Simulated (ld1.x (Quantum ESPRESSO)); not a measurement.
Run report: Ra, pseudopotential generation

System: radium (Ra, Z = 88), core [Rn], reference valence 6d0 7s1.75 7p0.25, valence charge 2.
Method: RRKJ potential, PBE, fully relativistic, made with ld1.x (Quantum ESPRESSO) 7.5.

### Input file
```
 &input
   title='Ra', zed=88., rel=2, dft='PBE', iswitch=3,
   config='[Rn] 6d0 7s1.75 7p0.25', rel_dist='average',
   nld=5, rlderiv=4.55, eminld=-2.0, emaxld=5.0, deld=0.02
 /
 &inputp
   pseudotype=2, tm=.false., rho0=0.005, lloc=2,
   nlcc=.true., rcore=0.95,
   file_pseudopw='Ra.UPF', file_wfcaegen='ae.wfc', file_wfcncgen='nc.wfc', file_beta='beta', file_chi='chi'
 /
3
7S  1  0   1.75   0.00  2.05  2.05  0.0
7P  2  1   0.25   0.00  4.20  4.20  0.0
6D  3  2   0.00   0.00  4.20  4.20  0.0
 &test
   configts(1)='6d0 7s1.75 7p0.25'
 /
```

Run as:
```bash
ld1.x < Ra.in > Ra.out
```

### Log
```
     Program LD1 v.7.5
 classical turning point too close to mesh           7           1           1
 classical turning point too close to mesh           7           1          -2
     --------------------------- All-electron run ----------------------------

     Ra
     dirac relativistic calculation

     atomic number is 88.00
     dft =PBE   lsd =0 sic =0 latt =0  beta=0.20 tr2=1.0E-14
     Exchange-correlation= PBE
                           (   1   4   3   4   0   0   0)
     mesh =1287 r(mesh) =  99.25211 a.u. xmin = -7.00 dx = 0.01250
     1 Ry =  13.60569312 eV, c = 137.03599908

     n l j   nl                  e(Ry)          e(Ha)          e(eV)
     Spin orbit split results
     1 0 0.5 1S 1( 2.00)     -7645.5894     -3822.7947   -104023.5436
     2 0 0.5 2S 1( 2.00)     -1403.5793      -701.7897    -19096.6695
     2 1 0.5 2P 1( 2.00)     -1351.1174      -675.5587    -18382.8891
     2 1 1.5 2P 1( 4.00)     -1124.9855      -562.4927    -15306.2070
     3 0 0.5 3S 1( 2.00)      -348.0924      -174.0462     -4736.0383
     3 1 0.5 3P 1( 2.00)      -324.3561      -162.1781     -4413.0899
     3 1 1.5 3P 1( 4.00)      -272.8787      -136.4394     -3712.7041
     4 0 0.5 4S 1( 2.00)       -85.3969       -42.6984     -1161.8834
     4 1 0.5 4P 1( 2.00)       -74.8678       -37.4339     -1018.6285
     4 1 1.5 4P 1( 4.00)       -61.7635       -30.8818      -840.3353
     3 2 1.5 3D 1( 4.00)      -234.8160      -117.4080     -3194.8341
     3 2 2.5 3D 1( 6.00)      -224.1474      -112.0737     -3049.6813
     5 0 0.5 5S 1( 2.00)       -17.7616        -8.8808      -241.6593
     5 1 0.5 5P 1( 2.00)       -13.8526        -6.9263      -188.4748
     5 1 1.5 5P 1( 4.00)       -10.9798        -5.4899      -149.3872
     4 2 1.5 4D 1( 4.00)       -44.8561       -22.4281      -610.2984
     4 2 2.5 4D 1( 6.00)       -42.4234       -21.2117      -577.1993
     6 0 0.5 6S 1( 2.00)        -2.5789        -1.2895       -35.0879
     5 2 1.5 5D 1( 4.00)        -5.3239        -2.6619       -72.4348
     5 2 2.5 5D 1( 6.00)        -4.9163        -2.4581       -66.8893
     4 3 2.5 4F 1( 6.00)       -20.2946       -10.1473      -276.1223
     4 3 3.5 4F 1( 8.00)       -19.6898        -9.8449      -267.8933
     6 1 0.5 6P 1( 2.00)        -1.5479        -0.7739       -21.0598
     6 1 1.5 6P 1( 4.00)        -1.1339        -0.5670       -15.4275
     6 2 1.5 6D 1( 0.00)        -0.1239        -0.0619        -1.6856
     6 2 2.5 6D 1( 0.00)        -0.1060        -0.0530        -1.4427
     7 0 0.5 7S 1( 1.75)        -0.2555        -0.1277        -3.4763
     7 1 0.5 7P 1( 0.08)        -0.1074        -0.0537        -1.4613
     7 1 1.5 7P 1( 0.17)        -0.0794        -0.0397        -1.0808
     Averaged results
     1 0     1S 1( 2.00)     -7645.5894     -3822.7947   -104023.5436
     2 0     2S 1( 2.00)     -1403.5793      -701.7897    -19096.6695
     2 1     2P 1( 6.00)     -1200.3628      -600.1814    -16331.7677
     3 0     3S 1( 2.00)      -348.0924      -174.0462     -4736.0383
     3 1     3P 1( 6.00)      -290.0379      -145.0189     -3946.1660
     4 0     4S 1( 2.00)       -85.3969       -42.6984     -1161.8834
     4 1     4P 1( 6.00)       -66.1316       -33.0658      -899.7664
     3 2     3D 1(10.00)      -228.4149      -114.2074     -3107.7424
     5 0     5S 1( 2.00)       -17.7616        -8.8808      -241.6593
     5 1     5P 1( 6.00)       -11.9374        -5.9687      -162.4164
     4 2     4D 1(10.00)       -43.3965       -21.6982      -590.4389
     6 0     6S 1( 2.00)        -2.5789        -1.2895       -35.0879
     5 2     5D 1(10.00)        -5.0793        -2.5397       -69.1075
     4 3     4F 1(14.00)       -19.9490        -9.9745      -271.4200
     6 1     6P 1( 6.00)        -1.2719        -0.6359       -17.3050
     6 2     6D 1( 0.00)        -0.1132        -0.0566        -1.5399
     7 0     7S 1( 1.75)        -0.2555        -0.1277        -3.4763
     7 1     7P 1( 0.25)        -0.0888        -0.0444        -1.2076

     final scf error:  6.4E-16 reached in  26 iterations

     Etot =  -50100.523442 Ry,  -25050.261721 Ha, -681652.347257 eV

     Ekin =   60102.209211 Ry,   30051.104605 Ha,  817732.214536 eV
     Encl = -128219.694189 Ry,  -64109.847095 Ha,-1744517.811463 eV
     Eh   =   18900.367803 Ry,    9450.183902 Ha,  257152.604241 eV
     Exc  =    -883.406267 Ry,    -441.703133 Ha,  -12019.354571 eV

     normalization and overlap integrals

     s(1S/1S) =  1.000000  <r> =   0.0145  <r2> =    0.0003  r(max) =   0.0087
     s(2S/2S) =  1.000000  <r> =   0.0604  <r2> =    0.0044  r(max) =   0.0516
     s(2P/2P) =  1.000000  <r> =   0.0492  <r2> =    0.0031  r(max) =   0.0382
     s(2P/2P) =  1.000000  <r> =   0.0589  <r2> =    0.0042  r(max) =   0.0461
     s(3S/3S) =  1.000000  <r> =   0.1571  <r2> =    0.0284  r(max) =   0.1455
     s(3P/3P) =  1.000000  <r> =   0.1480  <r2> =    0.0256  r(max) =   0.1350
     s(3P/3P) =  1.000000  <r> =   0.1655  <r2> =    0.0318  r(max) =   0.1530
     s(4S/4S) =  1.000000  <r> =   0.3436  <r2> =    0.1334  r(max) =   0.3280
     s(4P/4P) =  1.000000  <r> =   0.3429  <r2> =    0.1340  r(max) =   0.3239
     s(4P/4P) =  1.000000  <r> =   0.3786  <r2> =    0.1628  r(max) =   0.3580
     s(3D/3D) =  1.000000  <r> =   0.1431  <r2> =    0.0240  r(max) =   0.1177
     s(3D/3D) =  1.000000  <r> =   0.1484  <r2> =    0.0257  r(max) =   0.1222
     s(5S/5S) =  1.000000  <r> =   0.7323  <r2> =    0.5997  r(max) =   0.6857
     s(5P/5P) =  1.000000  <r> =   0.7682  <r2> =    0.6631  r(max) =   0.7119
     s(5P/5P) =  1.000000  <r> =   0.8495  <r2> =    0.8106  r(max) =   0.7868
     s(4D/4D) =  1.000000  <r> =   0.3779  <r2> =    0.1647  r(max) =   0.3448
     s(4D/4D) =  1.000000  <r> =   0.3888  <r2> =    0.1742  r(max) =   0.3535
     s(6S/6S) =  1.000000  <r> =   1.6775  <r2> =    3.1486  r(max) =   1.5260
     s(5D/5D) =  1.000000  <r> =   0.9793  <r2> =    1.0927  r(max) =   0.8695
     s(5D/5D) =  1.000000  <r> =   1.0103  <r2> =    1.1634  r(max) =   0.8915
     s(4F/4F) =  1.000000  <r> =   0.3850  <r2> =    0.1749  r(max) =   0.3081
     s(4F/4F) =  1.000000  <r> =   0.3907  <r2> =    0.1799  r(max) =   0.3120
     s(6P/6P) =  1.000000  <r> =   1.9153  <r2> =    4.1364  r(max) =   1.6865
     s(6P/6P) =  1.000000  <r> =   2.1735  <r2> =    5.3403  r(max) =   1.8873
     s(6D/6D) =  1.000000  <r> =   4.0824  <r2> =   20.2188  r(max) =   2.9232
     s(6D/6D) =  1.000000  <r> =   4.3548  <r2> =   23.0559  r(max) =   3.0730
     s(7S/7S) =  1.000000  <r> =   4.7186  <r2> =   25.1551  r(max) =   4.0966
     s(7P/7P) =  1.000000  <r> =   6.2630  <r2> =   44.8028  r(max) =   5.2602
     s(7P/7P) =  1.000000  <r> =   7.1317  <r2> =   58.1217  r(max) =   5.8865

     ------------------------ End of All-electron run ------------------------

     --------------------- Generating NC pseudopotential ---------------------

      Generating local pot.: lloc=2, j= 1.50, matching radius rcloc =   4.2000

      Generating local pot.: lloc=2, j= 2.50, matching radius rcloc =   4.2000

      Computing core charge for nlcc:

       r > 0.96 : true rho core
       r < 0.96 : rho core = a sin(br)/r    a=  37.74  b=   2.55

      Integrated core pseudo-charge :  29.31

     Fully relativistic calculation: |psi|^2

     Wfc 7S LC norm =  0.99997406 SC norm =  0.00002492 missing  0.00000101

     Wfc 7P LC norm =  0.99998625 SC norm =  0.00001364 missing  0.00000011

     Wfc 7P LC norm =  0.99998923 SC norm =  0.00000932 missing  0.00000144

      Wfc   7S  rcut= 2.060  Estimated cut-off energy=       19.69 Ry
      Using 4 Bessel functions for this wfc, rho(0) = 0.005
     l=   0 Node at 0.57560316
     l=   0 Node at 1.98409558
      This function has    2 nodes for 0 < r <    2.060

 %%%%%%%%%%%%%%%%%%%%%%%%%%%%%%%%%%%%%%%%%%%%%%%%%%%%%%%%%%%%%%%%%%%%%%%%%%%%%%
     Error in routine compute_phi (1):
     phi has nodes before r_c
 %%%%%%%%%%%%%%%%%%%%%%%%%%%%%%%%%%%%%%%%%%%%%%%%%%%%%%%%%%%%%%%%%%%%%%%%%%%%%%

     stopping ...
```

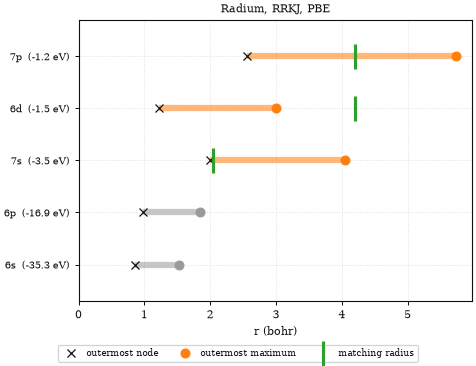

Figure 1. Outer shells of the all-electron reference atom: each bar runs from the outermost node (or the nucleus) to the outermost maximum of u(r); the tick is the radius chosen for the pseudo-wave. Shells without a tick have no pseudo-wave of their own. Levels, nodes and maxima are from ld1.x, scalar-relativistic.

- Radii against the shells: 7s: 2.05 bohr, between node and maximum; 6d: 4.20 bohr, outside the maximum; 7p: 4.20 bohr, between node and maximum.

### Outcome

| quantity | value |
| --- | --- |
| outcome | ended with an error |
| hardware | 1 CPU thread, shared host |

### Diagnosis

The generator stopped with the message “compute_phi: phi has nodes before r_c”. In words: the RRKJ expansion in Bessel functions gave a pseudo-wave with a node inside its radius.

Time and hardware: the calculation behind this lasted 0.16 s of wall time on one thread (processor not recorded).
